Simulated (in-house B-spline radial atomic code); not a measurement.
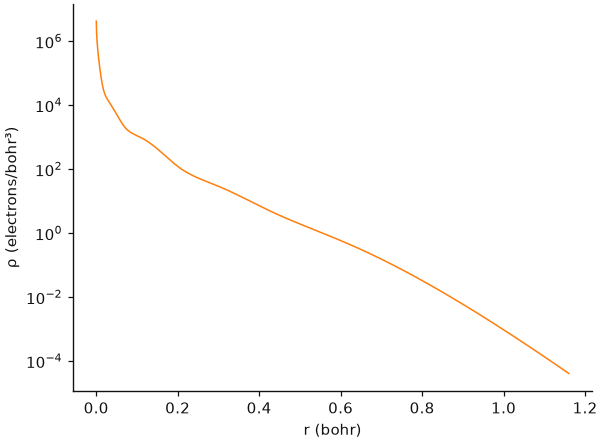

The U⁵⁸⁺ ion in the configuration [Ar] 3d9 4s2 4p4 5s1 (open shells shared over both j by 2j + 1). Level of theory: Dirac-Hartree-Fock, average of configuration, Fermi nucleus, basis-set limit. Computed with an in-house B-spline radial code.

The plot shows the electron density ρ(r) on a logarithmic scale.

> What does the plot show?

The density falls from 4.3×10⁶ electrons/bohr³ at the inner end (r = 0.00022 bohr) to 0.001 at r = 0.998 bohr, a common measure of the size of an atom or ion. The highest occupied orbital, 5s (⟨r⟩ = 0.485 bohr, −2494 eV), is also the most diffuse and sets the fall-off far out: over the last part drawn ln ρ falls by 19 per bohr, against 2√(−2ε) = 27 for the pure exponential. The steps in the slope mark the shells; the radial density has its minima at 0.018 and 0.077 bohr.

The run behind this took 0.37 s on one thread (processor not recorded).
